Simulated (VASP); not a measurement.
# free-standing triangular Ru monolayer, spacing 3.288 A: a series over U

Aim: follow the moments and the gap of free-standing triangular Ru monolayer, spacing 3.288 A as U grows.

Main program and level: VASP 6.6.1; r2SCAN, spin-polarised from a ferromagnetic start; plane waves and PAW (Ru), in the first sound run; inputs show where later runs differ.

## Step 1: Starting point

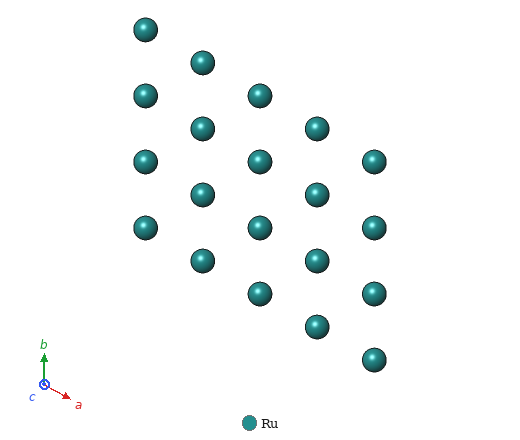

Start, viewed from above; ruthenium teal. 2×3×1 cells are drawn. Some periodic images of atoms are drawn too.

The cell holds 2 atoms: 2 Ru. Cell: a = 6.576 Å, b = 3.288 Å, c = 14.000 Å, α = 90.0°, β = 90.0°, γ = 120.0°. It derives from Ru (free-standing triangular Ru monolayer, spacing 3.288 A), repeated 2×1×1. model lattice. Vacuum lies along c.

## Step 2: Series over U, start order fm, U 0

U penalises partly filled orbitals; repeating the run over U shows how far moments and gap depend on it.

INCAR reads:

```
SYSTEM = Ru
PREC = Normal
ENCUT = 350
EDIFF = 1E-06
NELM = 150
ISMEAR = 0
SIGMA = 0.1
LREAL = .FALSE.
ALGO = Normal
METAGGA = R2SCAN
LASPH = .TRUE.
NBANDS = 17
ISPIN = 2
MAGMOM = 1 1
LMAXMIX = 4
LORBIT = 11
LWAVE = .FALSE.
LCHARG = .FALSE.
KPAR = 2
AMIX = 0.2
BMIX = 1E-04
AMIX_MAG = 0.8
BMIX_MAG = 1E-04
NEDOS = 1200
```

POSCAR reads:

```
Ru
1.0
    6.5760000000      0.0000000000      0.0000000000
   -1.6440000000      2.8474920000      0.0000000000
    0.0000000000      0.0000000000     14.0000000000
Ru
2
Direct
    0.0000000000      0.0000000000      0.5000000000
    0.5000000000      0.0000000000      0.5000000000
```

KPOINTS reads:

```
Automatic mesh
0
Gamma
8 8 1
0 0 0
```

PAW data sets: Ru (PBE family, release 64).

On the command line:

```console
$ mpirun -np 2 vasp_std
```

Output:

```text
[banner, memory and clock lines left out]
running    2 mpi-ranks, on    1 nodes
 distrk:  each k-point on    1 cores,    2 groups
 distr:  one band on    1 cores,    1 groups

 POSCAR found type information on POSCAR Ru
 POSCAR found :  1 types and       2 ions
|                                                                             |
|               ----> ADVICE to this user running VASP <----                  |
|                                                                             |
|     You enforced a specific xc type in the INCAR file but a different       |
|     [... a line on the potential file left out ...]
|     I HOPE YOU KNOW WHAT YOU ARE DOING!                                     |
|                                                                             |

 LDA part: xc-table for (None), standard interpolation
 POSCAR, INCAR and KPOINTS ok, starting setup
 FFT: planning ... GRIDC
 FFT: planning ... GRID_SOFT
 FFT: planning ... GRID
 WAVECAR not read
 entering main loop
       N       E                     dE             d eps       ncg     rms          rms(c)
DAV:   1     0.212702900044E+02    0.21270E+02   -0.38579E+03  1700   0.482E+02
DAV:   2    -0.419099250013E+02   -0.63180E+02   -0.54695E+02  2437   0.101E+02
DAV:   3    -0.458535336500E+02   -0.39436E+01   -0.36268E+01  1879   0.266E+01
DAV:   4    -0.459004558476E+02   -0.46922E-01   -0.46690E-01  2053   0.328E+00
DAV:   5    -0.459013966682E+02   -0.94082E-03   -0.94076E-03  2094   0.483E-01    0.808E+00
DAV:   6    -0.417491853207E+02    0.41522E+01   -0.63481E+00  1711   0.152E+01    0.712E+00
DAV:   7    -0.421037053006E+02   -0.35452E+00   -0.20395E-01  1733   0.256E+00    0.451E+00
DAV:   8    -0.424624535312E+02   -0.35875E+00   -0.61545E-01  1744   0.372E+00    0.216E+00
DAV:   9    -0.424855415826E+02   -0.23088E-01   -0.43903E-02  1724   0.125E+00    0.177E+00
DAV:  10    -0.424639447764E+02    0.21597E-01   -0.37719E-02  1734   0.109E+00    0.171E+00
DAV:  11    -0.425100102747E+02   -0.46065E-01   -0.85004E-02  1747   0.157E+00    0.729E-01
DAV:  12    -0.425104380387E+02   -0.42776E-03   -0.49902E-03  1746   0.367E-01    0.455E-01
DAV:  13    -0.425138533417E+02   -0.34153E-02   -0.23905E-03  1716   0.236E-01    0.174E-01
DAV:  14    -0.425152611919E+02   -0.14079E-02   -0.18327E-03  1714   0.306E-01    0.462E-02
DAV:  15    -0.425154254113E+02   -0.16422E-03   -0.17382E-04  1741   0.107E-01    0.257E-02
DAV:  16    -0.425152937580E+02    0.13165E-03   -0.40725E-05  1712   0.494E-02    0.268E-02
DAV:  17    -0.425153102637E+02   -0.16506E-04   -0.60279E-05  1708   0.498E-02    0.982E-03
DAV:  18    -0.425153388700E+02   -0.28606E-04   -0.10595E-05  1707   0.276E-02    0.822E-03
DAV:  19    -0.425153457855E+02   -0.69154E-05   -0.50055E-06  1708   0.201E-02    0.853E-03
DAV:  20    -0.425153633148E+02   -0.17529E-04   -0.73726E-06  1710   0.177E-02    0.730E-03
DAV:  21    -0.425153825334E+02   -0.19219E-04   -0.58286E-05  1708   0.349E-02    0.524E-03
DAV:  22    -0.425154054686E+02   -0.22935E-04   -0.78921E-05  1710   0.355E-02    0.570E-03
DAV:  23    -0.425153959926E+02    0.94760E-05   -0.51871E-06  1708   0.197E-02    0.638E-03
DAV:  24    -0.425154000665E+02   -0.40739E-05   -0.79521E-05  1706   0.417E-02    0.764E-03
DAV:  25    -0.425153896735E+02    0.10393E-04   -0.62790E-05  1706   0.314E-02    0.701E-03
DAV:  26    -0.425154007770E+02   -0.11104E-04   -0.25298E-05  1705   0.270E-02    0.621E-03
DAV:  27    -0.425153973960E+02    0.33810E-05   -0.11763E-05  1706   0.205E-02    0.581E-03
DAV:  28    -0.425154055673E+02   -0.81713E-05   -0.33409E-06  1663   0.144E-02    0.540E-03
DAV:  29    -0.425153923193E+02    0.13248E-04   -0.75919E-06  1648   0.153E-02    0.569E-03
DAV:  30    -0.425153858534E+02    0.64660E-05   -0.11699E-05  1504   0.140E-02    0.588E-03
[...]
DAV:  42    -0.425153309965E+02    0.29440E-05   -0.97179E-07  1504   0.935E-03    0.507E-03
DAV:  43    -0.425153094842E+02    0.21512E-04   -0.17494E-06  1600   0.135E-02    0.484E-03
DAV:  44    -0.425152919008E+02    0.17583E-04   -0.22809E-06  1664   0.152E-02    0.499E-03
DAV:  45    -0.425152941675E+02   -0.22667E-05   -0.24688E-06  1688   0.160E-02    0.489E-03
DAV:  46    -0.425153027851E+02   -0.86176E-05   -0.58180E-06  1704   0.164E-02    0.448E-03
DAV:  47    -0.425153069508E+02   -0.41656E-05   -0.43517E-06  1646   0.136E-02    0.453E-03
DAV:  48    -0.425153001881E+02    0.67626E-05   -0.14022E-06  1600   0.129E-02    0.489E-03
DAV:  49    -0.425153062454E+02   -0.60572E-05   -0.66646E-07  1444   0.810E-03    0.494E-03
DAV:  50    -0.425152887219E+02    0.17523E-04   -0.79704E-07  1478   0.939E-03    0.491E-03
DAV:  51    -0.425153232171E+02   -0.34495E-04   -0.35522E-06  1700   0.166E-02    0.500E-03
DAV:  52    -0.425153160143E+02    0.72028E-05   -0.30582E-06  1636   0.147E-02    0.497E-03
DAV:  53    -0.425153159871E+02    0.27216E-07   -0.32625E-06  1556   0.123E-02
   1 F= -.42515316E+02 E0= -.42506700E+02  d E =-.172313E-01  mag=     5.9303
```

Wall time 2.5 min (2 MPI ranks of Intel Xeon 6975P-C (Granite Rapids), shared host); peak memory 0.52 GiB; 4.8 min of CPU time.

Lines that name or quote the potential files are left out of all logs, and their timing lines are given in words.

OUTCAR, selected parts (step 2):

```text
ion  position               nearest neighbor table
   1  0.000  0.000  0.500-   2 3.29   2 3.29   2 3.29   2 3.29
   2  0.500  0.000  0.500-   1 3.29   1 3.29   1 3.29   1 3.29

  LATTYP: Found a simple orthorhombic cell.
 ALAT       =     3.2880004091
 B/A-ratio  =     1.7320506639
 C/A-ratio  =     4.2579070128

 Subroutine GETGRP returns: Found  8 space group operations
 (whereof  8 operations were pure point group operations)

The static configuration has the point symmetry D_2h.

 Found     25 irreducible k-points:

   k-points           NKPTS =     25   k-points in BZ     NKDIM =     25   number of bands    NBANDS=     17

   dimension x,y,z NGX =    30 NGY =   16 NGZ =   64
   dimension x,y,z NGXF=    60 NGYF=   32 NGZF=  128

   ENCUT  =  350.0 eV  25.72 Ry    5.07 a.u.  10.03  5.02 21.36*2*pi/ulx,y,z

   NELECT =      16.0000    total number of electrons

 k-points in reciprocal lattice and weights: Automatic mesh
   0.00000000  0.00000000  0.00000000       0.016
   0.12500000  0.00000000  0.00000000       0.031
   0.25000000  0.00000000  0.00000000       0.031
   0.37500000  0.00000000  0.00000000       0.031
   0.50000000  0.00000000  0.00000000       0.016
   0.00000000  0.12500000  0.00000000       0.062
   0.12500000  0.12500000  0.00000000       0.062
   0.25000000  0.12500000  0.00000000       0.062
   0.37500000  0.12500000  0.00000000       0.031
[...]
0.37500000  0.50000000  0.00000000       0.031
   0.50000000  0.50000000  0.00000000       0.016

 average (electrostatic) potential at core
       1 -75.0004       2 -75.0004

 E-fermi :  -2.5361

 spin component 1
 k-point     1 :       0.0000    0.0000    0.0000
  band No.  band energies     occupation
    ...
      7      -4.8181      1.00000
      8      -4.6490      1.00000
      9      -4.4376      1.00000
     10      -4.4166      1.00000
     11      -3.3983      1.00000
     12      -1.2842      0.00000
     13      -0.4927      0.00000
     14       1.0887      0.00000
     15       1.6544      0.00000
     16       2.8586      0.00000
    ...

 k-point     2 :       0.1250    0.0000    0.0000
  band No.  band energies     occupation
    ...
      7      -4.7720      1.00000
      8      -4.6404      1.00000
      9      -4.5084      1.00000
     10      -4.4258      1.00000
     11      -3.4625      1.00000
     12      -1.3066      0.00000
     13      -1.1585      0.00000
     14       1.7249      0.00000
     15       2.0474      0.00000
     16       2.6798      0.00000
    ...

 k-point     3 :       0.2500    0.0000    0.0000
  band No.  band energies     occupation
    ...
      7      -4.6893      1.00000
      8      -4.6377      1.00000
      9      -4.6157      1.00000
     10      -4.4515      1.00000
     11      -3.6397      1.00000
     12      -2.4523      0.11793
     13      -0.8106      0.00000
     14       1.8914      0.00000
     15       1.9367      0.00000
     16       3.1756      0.00000
    ...

 k-point     4 :       0.3750    0.0000    0.0000
  band No.  band energies     occupation
    ...
      8      -4.5786      1.00000
      9      -4.4897      1.00000
     10      -4.4286      1.00000
     11      -3.8908      1.00000
     12      -3.4632      1.00000
     13      -0.2951      0.00000
     14       1.0848      0.00000
     15       2.2903      0.00000
     16       3.4235      0.00000
     17       3.5654      0.00000

 k-point     5 :       0.5000    0.0000    0.0000
  band No.  band energies     occupation
    ...
      8      -4.5344      1.00000
      9      -4.2556      1.00000
     10      -4.2556      1.00000
     11      -4.1683      1.00000
     12      -4.1683      1.00000
     13       0.3458      0.00000
     14       0.3458      0.00000
     15       2.7863      0.00000
     16       2.7863      0.00000
     17       4.0991      0.00000

 k-point     6 :       0.0000    0.1250    0.0000
  band No.  band energies     occupation
    ...
      7      -4.7603      1.00000
      8      -4.6752      1.00000
      9      -4.6398      1.00000
     10      -4.4668      1.00000
     11      -3.8523      1.00000
     12      -0.8096      0.00000
     13      -0.7840      0.00000
     14       1.9367      0.00000
     15       2.2221      0.00000
     16       2.9484      0.00000
    ...

  Total      -10.4818943    -10.4146894     -0.0326640     -0.0582041      0.0000000      0.0000000
  in kB      -64.0616329    -63.6509005     -0.1996310     -0.3557230      0.0000000      0.0000000
  external PRESSURE =     -42.6373881 kB  Pullay stress =       0.0000000 kB

  energy-cutoff  :      350.00
  volume of cell :      262.15
      direct lattice vectors                 reciprocal lattice vectors
     6.576000000  0.000000000  0.000000000     0.152068127  0.087796559  0.000000000
    -1.644000000  2.847492000  0.000000000     0.000000000  0.351186237  0.000000000
     0.000000000  0.000000000 14.000000000     0.000000000  0.000000000  0.071428571

 POSITION                                       TOTAL-FORCE (eV/Angst)
 -----------------------------------------------------------------------------------
      0.00000      0.00000      7.00000        -0.000000      0.000000      0.000000
      3.28800      0.00000      7.00000         0.000000      0.000000      0.000000
 -----------------------------------------------------------------------------------
    total drift:                               -0.000000     -0.000000      0.000000

  FREE ENERGIE OF THE ION-ELECTRON SYSTEM (eV)
  ---------------------------------------------------
  free  energy   TOTEN  =       -42.5153159871 eV

  energy  without entropy=      -42.4980846584  energy(sigma->0) =      -42.50670032

 total charge
# of ion       s       p       d       tot
------------------------------------------
    1        0.405   0.152   6.141   6.698
    2        0.405   0.152   6.141   6.698
--------------------------------------------------
tot          0.810   0.304  12.282  13.395

 magnetization (x)
# of ion       s       p       d       tot
------------------------------------------
    1        0.061  -0.010   2.831   2.882
    2        0.061  -0.010   2.831   2.882
--------------------------------------------------
tot          0.122  -0.020   5.663   5.765

[... 6 further parts left out ...]
```

SCAN-type functionals tend to overstate the moments of itinerant magnets. The PAW data sets were made with PBE, which is usual practice but a small mismatch for other functionals.

This step gave:

```
electronic cycles                                 : 53
electrons                                         : 16
free energy (TOTEN)                               : -42.52 eV
energy at zero smearing                           : -42.51 eV
Fermi energy                                      : -2.536 eV
moment of the cell, from the last line of the log : 5.93 μB
metallic                                          : yes
```

Spin moment in the PAW sphere by atom:

| atom | spin moment in the PAW sphere (μB) |
| --- | --- |
| Ru1 | 2.88 |
| Ru2 | 2.88 |

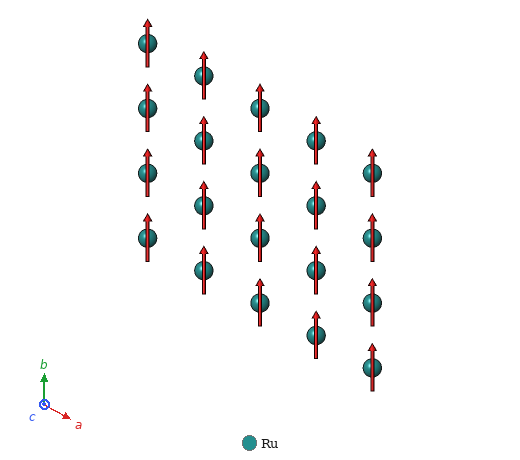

Spin moment in the PAW sphere as arrows, the longest 2.88 μB. Up and down stand for the sign. Arrows give size and sign along the axis of quantisation, drawn up and down the page. 2×3×1 cells are drawn. Some periodic images of atoms are drawn too.

Energy at zero smearing: -42.50670 eV.

[end of part 1 of 5]

[Lines on the potential files, build, host, timing and source positions are cut from VASP's logs without a mark.]

[Logs are printed without paths, hosts, clocks, repeated set-up lines and the standing remarks that a program may print on its own settings, such as how far it seeks lower states.]

[Hosts, paths, dates, database ids (printed as entryN), source tags and the programs' standing remarks are cut or masked in the printed files.]

[Runs that stopped without an error message from VASP are left out.]

[In band tables of VASP the shares of atoms and orbitals are scaled to a sum of 1 inside the atoms' spheres.]
